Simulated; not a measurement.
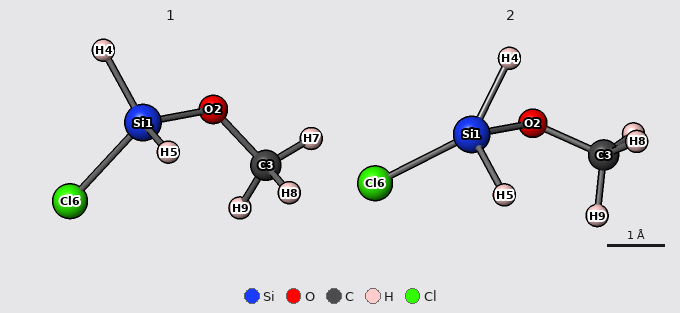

Two geometries of CH5ClOSi (started from a transition state, displaced along its imaginary mode), drawn at one scale. One is the start of a relaxation, the other its converged end. A ball-and-stick model, seen at a tilt.

These are results of RKS PBE0-D4/def2-TZVP, not measurements. Set-up: force threshold 0.005 eV/Å; at most 200 steps.

**Which one is relaxed?**

Structure 1 is the relaxed one. The atom that moves furthest after the best rigid fit is H4 (1.21 Å). By element the largest moves are H 1.21 Å, Cl 0.71 Å, O 0.49 Å, Si 0.29 Å, C 0.22 Å. Some distances before and after: Si1–H4 1.524 → 1.474 Å, Si1–H5 1.526 → 1.483 Å, Si1–O2 1.657 → 1.626 Å, O2–C3 1.383 → 1.413 Å. Bond angles that change, for instance: O2–Si1–H4 61.8° → 106.8°, H4–Si1–Cl6 136.0° → 108.7°, H4–Si1–H5 121.4° → 113.2°. Among other motions, groups turn about Si1–O2 by about 65°. After 31 accepted moves (38 points after the start) the energy has fallen by 2.377 eV. Largest force component: 2.9 eV/Å at the start, 0.0014 eV/Å at the end. The line search rejected the trial steps at points 5, 10, 16, 21, 26, 29, 37 of the run, counted from 0.

The PBE0-D4/def2-TZVP run behind this (9 atoms in its input) took 64 s of wall time on 4 threads of Arm Neoverse V2. Launch command: `dft run in.yaml --threads 4 --pin off --events-out ev --progress --plain --max-ram 9574MiB`. The host was shared, so the time is rough. The program was a development build.
